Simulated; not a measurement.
# SnB$_{2}$SiH$_{8}$: molecular dynamics (part 1 of 5)

The run: molecular dynamics of SnB$_{2}$SiH$_{8}$. Method and program: RKS r2SCAN-D4/def2-SVP.

It belongs to a series of runs on one base structure; here: dynamics from the highest image of the converged band. Figures and captions count atoms from 1; the log counts them from 0 in places.

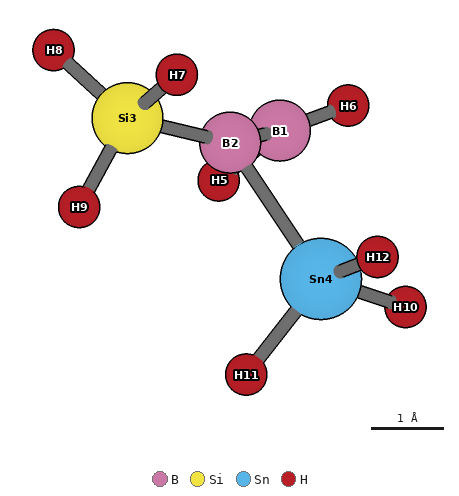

**Figure 1.** The structure as given in the input (ball-and-stick view, seen at a tilt; atoms are numbered from 1 in the order of the input). Sticks mark near contacts. Bond lengths as drawn: B–B 1.55 Å, B–H 1.20 to 1.24 Å, B–Si 1.99 Å, B–Sn 2.33 Å, H–Si 1.49 to 1.50 Å and H–Sn 1.71 to 1.72 Å.

Input
```yaml
crystal:
  periodic: [false, false, false]
  atoms:
    - { symbol: B, position_ang: [-0.619856, 1.721085, -0.490786] }
    - { symbol: B, position_ang: [-0.169291, 0.517154, 0.38125] }
    - { symbol: Si, position_ang: [-0.193016, -0.61718, 2.021665] }
    - { symbol: Sn, position_ang: [0.690983, -0.494422, -1.534184] }
    - { symbol: H, position_ang: [-1.719519, 1.187056, -0.723528] }
    - { symbol: H, position_ang: [-0.334139, 2.7333, -1.064824] }
    - { symbol: H, position_ang: [1.208706, -0.571848, 2.550111] }
    - { symbol: H, position_ang: [-1.117328, -0.109381, 3.080133] }
    - { symbol: H, position_ang: [-0.529983, -2.047191, 1.740035] }
    - { symbol: H, position_ang: [0.644682, 0.40277, -2.992522] }
    - { symbol: H, position_ang: [-0.118398, -1.984088, -1.790446] }
    - { symbol: H, position_ang: [2.334158, -0.792453, -1.142905] }
basis:
  gaussian: { orbitals: def2-SVP }
hamiltonian:
  xc: r2scan
  dispersion: d4
md:
  timestep: 0.5
  n_steps: 168
  ensemble: nve
  temperature: 100.0
  initial_velocities: maxwell_boltzmann
  seed: 5392
```

Launch command:
```bash
dft run input.yaml --threads 2 --pin off --max-ram 3072MiB --backend cpu --events-out ev --progress --plain --runs-dir out
```

The program's output
```
Engine: dft, x86_64-unknown-linux-gnu
Functional definition: r2SCAN
  parameter k0 = 0.174
  parameter k1 = 0.065
  parameter a1 = 4.9479
  exchange = r2scan_x(k0 = k0, k1 = k1, a1 = a1)
  correlation = r2scan_c
1259 factors; their error is unknown
mean field evaluation 1: about -15182.8582 eV, gradient 3.0e1 eV
mean field evaluation 2: about -15180.1177 eV, gradient 3.9e1 eV
mean field evaluation 4: about -15186.2431 eV, gradient 1.5e0 eV
mean field evaluation 8: about -15186.2580 eV, gradient 3.7e-2 eV
mean field evaluation 16: about -15186.2078 eV, gradient 3.4e-5 eV
mean field -15186.20777666 eV, -558.0828422110 hartree, gradient 4.4e-6 eV, S^2 0.000000; 0 other end points of the search recorded, 0 dependent functions left out
the calculation of the forces begins
reference -15186.20779037 eV, -558.0828427147 hartree; 27, 27 occupied and 85, 85 virtual orbitals, 1259 factors
md step     0: t =     0.00 fs  T =   100.0 K  F+E_penalty+E_count = -15186.27500048 eV  E_kin = 0.129260 eV  conserved = -15186.14574048 eV  (28 SCF iters)
these checks for a lower state are left out or cut short: starts, cluster_reference, orbital_swaps, neighbouring_geometries, increment
1259 factors; their error is unknown
mean field -15186.20708318 eV, -558.0828167258 hartree, gradient 2.1e-5 eV, S^2 0.000000; 0 other end points of the search recorded, 0 dependent functions left out
the calculation of the forces begins
reference -15186.20709689 eV, -558.0828172297 hartree; 27, 27 occupied and 85, 85 virtual orbitals, 1259 factors
md step     1: t =     0.50 fs  T =    99.5 K  F+E_penalty+E_count = -15186.27429812 eV  E_kin = 0.128563 eV  conserved = -15186.14573500 eV  (22 SCF iters)
[... from here on the SCF iterations and repeated set-up lines of each step are left out, up to the last step ...]
md step     2: t =     1.00 fs  T =    97.9 K  F+E_penalty+E_count = -15186.27226473 eV  E_kin = 0.126543 eV  conserved = -15186.14572209 eV  (22 SCF iters)
md step     3: t =     1.50 fs  T =    95.5 K  F+E_penalty+E_count = -15186.26910292 eV  E_kin = 0.123399 eV  conserved = -15186.14570409 eV  (23 SCF iters)
md step     4: t =     2.00 fs  T =    92.4 K  F+E_penalty+E_count = -15186.26510262 eV  E_kin = 0.119419 eV  conserved = -15186.14568317 eV  (23 SCF iters)
md step     5: t =     2.50 fs  T =    88.9 K  F+E_penalty+E_count = -15186.26059516 eV  E_kin = 0.114932 eV  conserved = -15186.14566296 eV  (23 SCF iters)
md step     6: t =     3.00 fs  T =    85.3 K  F+E_penalty+E_count = -15186.25590131 eV  E_kin = 0.110255 eV  conserved = -15186.14564617 eV  (23 SCF iters)
md step     7: t =     3.50 fs  T =    81.7 K  F+E_penalty+E_count = -15186.25128800 eV  E_kin = 0.105653 eV  conserved = -15186.14563476 eV  (23 SCF iters)
md step     8: t =     4.00 fs  T =    78.4 K  F+E_penalty+E_count = -15186.24693716 eV  E_kin = 0.101308 eV  conserved = -15186.14562964 eV  (23 SCF iters)
md step     9: t =     4.50 fs  T =    75.3 K  F+E_penalty+E_count = -15186.24293088 eV  E_kin = 0.097300 eV  conserved = -15186.14563064 eV  (23 SCF iters)
md step    10: t =     5.00 fs  T =    72.4 K  F+E_penalty+E_count = -15186.23925415 eV  E_kin = 0.093618 eV  conserved = -15186.14563657 eV  (23 SCF iters)
md step    11: t =     5.50 fs  T =    69.8 K  F+E_penalty+E_count = -15186.23581370 eV  E_kin = 0.090168 eV  conserved = -15186.14564553 eV  (22 SCF iters)
md step    12: t =     6.00 fs  T =    67.2 K  F+E_penalty+E_count = -15186.23246888 eV  E_kin = 0.086814 eV  conserved = -15186.14565496 eV  (22 SCF iters)
md step    13: t =     6.50 fs  T =    64.5 K  F+E_penalty+E_count = -15186.22907016 eV  E_kin = 0.083407 eV  conserved = -15186.14566270 eV  (22 SCF iters)
md step    14: t =     7.00 fs  T =    61.8 K  F+E_penalty+E_count = -15186.22549582 eV  E_kin = 0.079830 eV  conserved = -15186.14566621 eV  (22 SCF iters)
md step    15: t =     7.50 fs  T =    58.8 K  F+E_penalty+E_count = -15186.22168553 eV  E_kin = 0.076020 eV  conserved = -15186.14566524 eV  (22 SCF iters)
md step    16: t =     8.00 fs  T =    55.7 K  F+E_penalty+E_count = -15186.21765621 eV  E_kin = 0.071997 eV  conserved = -15186.14565909 eV  (22 SCF iters)
md step    17: t =     8.50 fs  T =    52.5 K  F+E_penalty+E_count = -15186.21350728 eV  E_kin = 0.067859 eV  conserved = -15186.14564854 eV  (22 SCF iters)
md step    18: t =     9.00 fs  T =    49.3 K  F+E_penalty+E_count = -15186.20940745 eV  E_kin = 0.063772 eV  conserved = -15186.14563521 eV  (22 SCF iters)
md step    19: t =     9.50 fs  T =    46.4 K  F+E_penalty+E_count = -15186.20556904 eV  E_kin = 0.059948 eV  conserved = -15186.14562135 eV  (22 SCF iters)
md step    20: t =    10.00 fs  T =    43.8 K  F+E_penalty+E_count = -15186.20221366 eV  E_kin = 0.056605 eV  conserved = -15186.14560894 eV  (22 SCF iters)
md step    21: t =    10.50 fs  T =    41.7 K  F+E_penalty+E_count = -15186.19953796 eV  E_kin = 0.053938 eV  conserved = -15186.14560009 eV  (23 SCF iters)
md step    22: t =    11.00 fs  T =    40.3 K  F+E_penalty+E_count = -15186.19768288 eV  E_kin = 0.052087 eV  conserved = -15186.14559588 eV  (23 SCF iters)
md step    23: t =    11.50 fs  T =    39.5 K  F+E_penalty+E_count = -15186.19671481 eV  E_kin = 0.051118 eV  conserved = -15186.14559688 eV  (23 SCF iters)
md step    24: t =    12.00 fs  T =    39.5 K  F+E_penalty+E_count = -15186.19661844 eV  E_kin = 0.051016 eV  conserved = -15186.14560251 eV  (27 SCF iters)
md step    25: t =    12.50 fs  T =    40.0 K  F+E_penalty+E_count = -15186.19730413 eV  E_kin = 0.051693 eV  conserved = -15186.14561162 eV  (23 SCF iters)
md step    26: t =    13.00 fs  T =    41.0 K  F+E_penalty+E_count = -15186.19862600 eV  E_kin = 0.053003 eV  conserved = -15186.14562281 eV  (23 SCF iters)
md step    27: t =    13.50 fs  T =    42.4 K  F+E_penalty+E_count = -15186.20040636 eV  E_kin = 0.054772 eV  conserved = -15186.14563430 eV  (23 SCF iters)
md step    28: t =    14.00 fs  T =    44.0 K  F+E_penalty+E_count = -15186.20246283 eV  E_kin = 0.056818 eV  conserved = -15186.14564458 eV  (22 SCF iters)
md step    29: t =    14.50 fs  T =    45.6 K  F+E_penalty+E_count = -15186.20463166 eV  E_kin = 0.058979 eV  conserved = -15186.14565261 eV  (23 SCF iters)
md step    30: t =    15.00 fs  T =    47.3 K  F+E_penalty+E_count = -15186.20678429 eV  E_kin = 0.061126 eV  conserved = -15186.14565791 eV  (23 SCF iters)
md step    31: t =    15.50 fs  T =    48.9 K  F+E_penalty+E_count = -15186.20883535 eV  E_kin = 0.063175 eV  conserved = -15186.14566061 eV  (22 SCF iters)
md step    32: t =    16.00 fs  T =    50.3 K  F+E_penalty+E_count = -15186.21074197 eV  E_kin = 0.065081 eV  conserved = -15186.14566090 eV  (23 SCF iters)
md step    33: t =    16.50 fs  T =    51.7 K  F+E_penalty+E_count = -15186.21249859 eV  E_kin = 0.066839 eV  conserved = -15186.14565992 eV  (23 SCF iters)
md step    34: t =    17.00 fs  T =    53.0 K  F+E_penalty+E_count = -15186.21412562 eV  E_kin = 0.068468 eV  conserved = -15186.14565749 eV  (22 SCF iters)
md step    35: t =    17.50 fs  T =    54.2 K  F+E_penalty+E_count = -15186.21566214 eV  E_kin = 0.070008 eV  conserved = -15186.14565451 eV  (23 SCF iters)
md step    36: t =    18.00 fs  T =    55.3 K  F+E_penalty+E_count = -15186.21715574 eV  E_kin = 0.071504 eV  conserved = -15186.14565151 eV  (23 SCF iters)
md step    37: t =    18.50 fs  T =    56.5 K  F+E_penalty+E_count = -15186.21865567 eV  E_kin = 0.073007 eV  conserved = -15186.14564874 eV  (23 SCF iters)
md step    38: t =    19.00 fs  T =    57.7 K  F+E_penalty+E_count = -15186.22020681 eV  E_kin = 0.074560 eV  conserved = -15186.14564661 eV  (23 SCF iters)
md step    39: t =    19.50 fs  T =    58.9 K  F+E_penalty+E_count = -15186.22184273 eV  E_kin = 0.076197 eV  conserved = -15186.14564573 eV  (23 SCF iters)
md step    40: t =    20.00 fs  T =    60.3 K  F+E_penalty+E_count = -15186.22357715 eV  E_kin = 0.077930 eV  conserved = -15186.14564671 eV  (22 SCF iters)
md step    41: t =    20.50 fs  T =    61.7 K  F+E_penalty+E_count = -15186.22539443 eV  E_kin = 0.079744 eV  conserved = -15186.14565010 eV  (23 SCF iters)
md step    42: t =    21.00 fs  T =    63.1 K  F+E_penalty+E_count = -15186.22724097 eV  E_kin = 0.081585 eV  conserved = -15186.14565606 eV  (23 SCF iters)
md step    43: t =    21.50 fs  T =    64.5 K  F+E_penalty+E_count = -15186.22902170 eV  E_kin = 0.083357 eV  conserved = -15186.14566440 eV  (22 SCF iters)
md step    44: t =    22.00 fs  T =    65.7 K  F+E_penalty+E_count = -15186.23060408 eV  E_kin = 0.084930 eV  conserved = -15186.14567367 eV  (23 SCF iters)
md step    45: t =    22.50 fs  T =    66.7 K  F+E_penalty+E_count = -15186.23183580 eV  E_kin = 0.086153 eV  conserved = -15186.14568320 eV  (23 SCF iters)
md step    46: t =    23.00 fs  T =    67.2 K  F+E_penalty+E_count = -15186.23256772 eV  E_kin = 0.086877 eV  conserved = -15186.14569051 eV  (23 SCF iters)
md step    47: t =    23.50 fs  T =    67.3 K  F+E_penalty+E_count = -15186.23268696 eV  E_kin = 0.086993 eV  conserved = -15186.14569373 eV  (24 SCF iters)
md step    48: t =    24.00 fs  T =    66.9 K  F+E_penalty+E_count = -15186.23214518 eV  E_kin = 0.086453 eV  conserved = -15186.14569169 eV  (27 SCF iters)
md step    49: t =    24.50 fs  T =    66.0 K  F+E_penalty+E_count = -15186.23097663 eV  E_kin = 0.085292 eV  conserved = -15186.14568421 eV  (23 SCF iters)
md step    50: t =    25.00 fs  T =    64.7 K  F+E_penalty+E_count = -15186.22929931 eV  E_kin = 0.083627 eV  conserved = -15186.14567268 eV  (23 SCF iters)
md step    51: t =    25.50 fs  T =    63.2 K  F+E_penalty+E_count = -15186.22729583 eV  E_kin = 0.081637 eV  conserved = -15186.14565919 eV  (23 SCF iters)
md step    52: t =    26.00 fs  T =    61.5 K  F+E_penalty+E_count = -15186.22517931 eV  E_kin = 0.079533 eV  conserved = -15186.14564647 eV  (23 SCF iters)
md step    53: t =    26.50 fs  T =    60.0 K  F+E_penalty+E_count = -15186.22315101 eV  E_kin = 0.077514 eV  conserved = -15186.14563714 eV  (22 SCF iters)
md step    54: t =    27.00 fs  T =    58.6 K  F+E_penalty+E_count = -15186.22136030 eV  E_kin = 0.075727 eV  conserved = -15186.14563284 eV  (22 SCF iters)
md step    55: t =    27.50 fs  T =    57.4 K  F+E_penalty+E_count = -15186.21987746 eV  E_kin = 0.074243 eV  conserved = -15186.14563404 eV  (22 SCF iters)
md step    56: t =    28.00 fs  T =    56.5 K  F+E_penalty+E_count = -15186.21868513 eV  E_kin = 0.073045 eV  conserved = -15186.14564014 eV  (23 SCF iters)
md step    57: t =    28.50 fs  T =    55.7 K  F+E_penalty+E_count = -15186.21768904 eV  E_kin = 0.072040 eV  conserved = -15186.14564925 eV  (23 SCF iters)
md step    58: t =    29.00 fs  T =    55.0 K  F+E_penalty+E_count = -15186.21674583 eV  E_kin = 0.071087 eV  conserved = -15186.14565912 eV  (23 SCF iters)
md step    59: t =    29.50 fs  T =    54.2 K  F+E_penalty+E_count = -15186.21569946 eV  E_kin = 0.070032 eV  conserved = -15186.14566735 eV  (23 SCF iters)
md step    60: t =    30.00 fs  T =    53.2 K  F+E_penalty+E_count = -15186.21441896 eV  E_kin = 0.068747 eV  conserved = -15186.14567197 eV  (23 SCF iters)
md step    61: t =    30.50 fs  T =    52.0 K  F+E_penalty+E_count = -15186.21282972 eV  E_kin = 0.067158 eV  conserved = -15186.14567177 eV  (23 SCF iters)
md step    62: t =    31.00 fs  T =    50.5 K  F+E_penalty+E_count = -15186.21093302 eV  E_kin = 0.065266 eV  conserved = -15186.14566653 eV  (22 SCF iters)
md step    63: t =    31.50 fs  T =    48.9 K  F+E_penalty+E_count = -15186.20881083 eV  E_kin = 0.063153 eV  conserved = -15186.14565740 eV  (22 SCF iters)
md step    64: t =    32.00 fs  T =    47.2 K  F+E_penalty+E_count = -15186.20661348 eV  E_kin = 0.060968 eV  conserved = -15186.14564505 eV  (23 SCF iters)
md step    65: t =    32.50 fs  T =    45.6 K  F+E_penalty+E_count = -15186.20453782 eV  E_kin = 0.058906 eV  conserved = -15186.14563184 eV  (23 SCF iters)
md step    66: t =    33.00 fs  T =    44.2 K  F+E_penalty+E_count = -15186.20279257 eV  E_kin = 0.057172 eV  conserved = -15186.14562024 eV  (22 SCF iters)
md step    67: t =    33.50 fs  T =    43.3 K  F+E_penalty+E_count = -15186.20156114 eV  E_kin = 0.055949 eV  conserved = -15186.14561234 eV  (22 SCF iters)
md step    68: t =    34.00 fs  T =    42.8 K  F+E_penalty+E_count = -15186.20096797 eV  E_kin = 0.055358 eV  conserved = -15186.14560973 eV  (23 SCF iters)
md step    69: t =    34.50 fs  T =    42.9 K  F+E_penalty+E_count = -15186.20105454 eV  E_kin = 0.055441 eV  conserved = -15186.14561337 eV  (22 SCF iters)
md step    70: t =    35.00 fs  T =    43.4 K  F+E_penalty+E_count = -15186.20176845 eV  E_kin = 0.056146 eV  conserved = -15186.14562195 eV  (22 SCF iters)
md step    71: t =    35.50 fs  T =    44.4 K  F+E_penalty+E_count = -15186.20297371 eV  E_kin = 0.057339 eV  conserved = -15186.14563441 eV  (23 SCF iters)
md step    72: t =    36.00 fs  T =    45.5 K  F+E_penalty+E_count = -15186.20447272 eV  E_kin = 0.058824 eV  conserved = -15186.14564851 eV  (28 SCF iters)
md step    73: t =    36.50 fs  T =    46.7 K  F+E_penalty+E_count = -15186.20604178 eV  E_kin = 0.060380 eV  conserved = -15186.14566175 eV  (23 SCF iters)
md step    74: t =    37.00 fs  T =    47.8 K  F+E_penalty+E_count = -15186.20747026 eV  E_kin = 0.061799 eV  conserved = -15186.14567139 eV  (22 SCF iters)
md step    75: t =    37.50 fs  T =    48.7 K  F+E_penalty+E_count = -15186.20859909 eV  E_kin = 0.062923 eV  conserved = -15186.14567653 eV  (23 SCF iters)
md step    76: t =    38.00 fs  T =    49.3 K  F+E_penalty+E_count = -15186.20934583 eV  E_kin = 0.063670 eV  conserved = -15186.14567596 eV  (22 SCF iters)
md step    77: t =    38.50 fs  T =    49.6 K  F+E_penalty+E_count = -15186.20971961 eV  E_kin = 0.064050 eV  conserved = -15186.14566970 eV  (22 SCF iters)
md step    78: t =    39.00 fs  T =    49.6 K  F+E_penalty+E_count = -15186.20981877 eV  E_kin = 0.064160 eV  conserved = -15186.14565908 eV  (22 SCF iters)
md step    79: t =    39.50 fs  T =    49.6 K  F+E_penalty+E_count = -15186.20981198 eV  E_kin = 0.064166 eV  conserved = -15186.14564589 eV  (22 SCF iters)
md step    80: t =    40.00 fs  T =    49.7 K  F+E_penalty+E_count = -15186.20990768 eV  E_kin = 0.064275 eV  conserved = -15186.14563264 eV  (22 SCF iters)
md step    81: t =    40.50 fs  T =    50.0 K  F+E_penalty+E_count = -15186.21031458 eV  E_kin = 0.064693 eV  conserved = -15186.14562188 eV  (23 SCF iters)
md step    82: t =    41.00 fs  T =    50.7 K  F+E_penalty+E_count = -15186.21120143 eV  E_kin = 0.065586 eV  conserved = -15186.14561582 eV  (22 SCF iters)
md step    83: t =    41.50 fs  T =    51.9 K  F+E_penalty+E_count = -15186.21266326 eV  E_kin = 0.067048 eV  conserved = -15186.14561559 eV  (22 SCF iters)
md step    84: t =    42.00 fs  T =    53.4 K  F+E_penalty+E_count = -15186.21470205 eV  E_kin = 0.069081 eV  conserved = -15186.14562133 eV  (22 SCF iters)
md step    85: t =    42.50 fs  T =    55.4 K  F+E_penalty+E_count = -15186.21722557 eV  E_kin = 0.071594 eV  conserved = -15186.14563194 eV  (22 SCF iters)
md step    86: t =    43.00 fs  T =    57.6 K  F+E_penalty+E_count = -15186.22006589 eV  E_kin = 0.074421 eV  conserved = -15186.14564518 eV  (22 SCF iters)
md step    87: t =    43.50 fs  T =    59.8 K  F+E_penalty+E_count = -15186.22301348 eV  E_kin = 0.077355 eV  conserved = -15186.14565839 eV  (22 SCF iters)
md step    88: t =    44.00 fs  T =    62.0 K  F+E_penalty+E_count = -15186.22585894 eV  E_kin = 0.080190 eV  conserved = -15186.14566912 eV  (23 SCF iters)
md step    89: t =    44.50 fs  T =    64.0 K  F+E_penalty+E_count = -15186.22843210 eV  E_kin = 0.082757 eV  conserved = -15186.14567545 eV  (23 SCF iters)
md step    90: t =    45.00 fs  T =    65.7 K  F+E_penalty+E_count = -15186.23063020 eV  E_kin = 0.084953 eV  conserved = -15186.14567678 eV  (24 SCF iters)
md step    91: t =    45.50 fs  T =    67.1 K  F+E_penalty+E_count = -15186.23242846 eV  E_kin = 0.086755 eV  conserved = -15186.14567359 eV  (24 SCF iters)
md step    92: t =    46.00 fs  T =    68.2 K  F+E_penalty+E_count = -15186.23387267 eV  E_kin = 0.088205 eV  conserved = -15186.14566728 eV  (24 SCF iters)
md step    93: t =    46.50 fs  T =    69.2 K  F+E_penalty+E_count = -15186.23505790 eV  E_kin = 0.089398 eV  conserved = -15186.14565971 eV  (24 SCF iters)
md step    94: t =    47.00 fs  T =    70.0 K  F+E_penalty+E_count = -15186.23610047 eV  E_kin = 0.090447 eV  conserved = -15186.14565307 eV  (24 SCF iters)
md step    95: t =    47.50 fs  T =    70.8 K  F+E_penalty+E_count = -15186.23710892 eV  E_kin = 0.091461 eV  conserved = -15186.14564778 eV  (23 SCF iters)
md step    96: t =    48.00 fs  T =    71.6 K  F+E_penalty+E_count = -15186.23816594 eV  E_kin = 0.092521 eV  conserved = -15186.14564497 eV  (23 SCF iters)
md step    97: t =    48.50 fs  T =    72.5 K  F+E_penalty+E_count = -15186.23931556 eV  E_kin = 0.093671 eV  conserved = -15186.14564476 eV  (29 SCF iters)
md step    98: t =    49.00 fs  T =    73.4 K  F+E_penalty+E_count = -15186.24056146 eV  E_kin = 0.094915 eV  conserved = -15186.14564683 eV  (23 SCF iters)
md step    99: t =    49.50 fs  T =    74.4 K  F+E_penalty+E_count = -15186.24187127 eV  E_kin = 0.096221 eV  conserved = -15186.14565071 eV  (23 SCF iters)
md step   100: t =    50.00 fs  T =    75.5 K  F+E_penalty+E_count = -15186.24318356 eV  E_kin = 0.097528 eV  conserved = -15186.14565599 eV  (22 SCF iters)
md step   101: t =    50.50 fs  T =    76.4 K  F+E_penalty+E_count = -15186.24441497 eV  E_kin = 0.098753 eV  conserved = -15186.14566220 eV  (22 SCF iters)
md step   102: t =    51.00 fs  T =    77.2 K  F+E_penalty+E_count = -15186.24546694 eV  E_kin = 0.099798 eV  conserved = -15186.14566905 eV  (23 SCF iters)
md step   103: t =    51.50 fs  T =    77.8 K  F+E_penalty+E_count = -15186.24623134 eV  E_kin = 0.100556 eV  conserved = -15186.14567565 eV  (24 SCF iters)
md step   104: t =    52.00 fs  T =    78.1 K  F+E_penalty+E_count = -15186.24659928 eV  E_kin = 0.100918 eV  conserved = -15186.14568170 eV  (24 SCF iters)
md step   105: t =    52.50 fs  T =    78.0 K  F+E_penalty+E_count = -15186.24647075 eV  E_kin = 0.100784 eV  conserved = -15186.14568689 eV  (30 SCF iters)
```

Timing: the r2SCAN-D4/def2-SVP dynamics run behind this (12 atoms in its input) took 9.3 min of wall time on 2 threads of Intel Xeon Platinum 8259CL (Skylake/Cascade Lake), with a peak memory of 0.2 GiB. The host was shared, and the program was a development build.
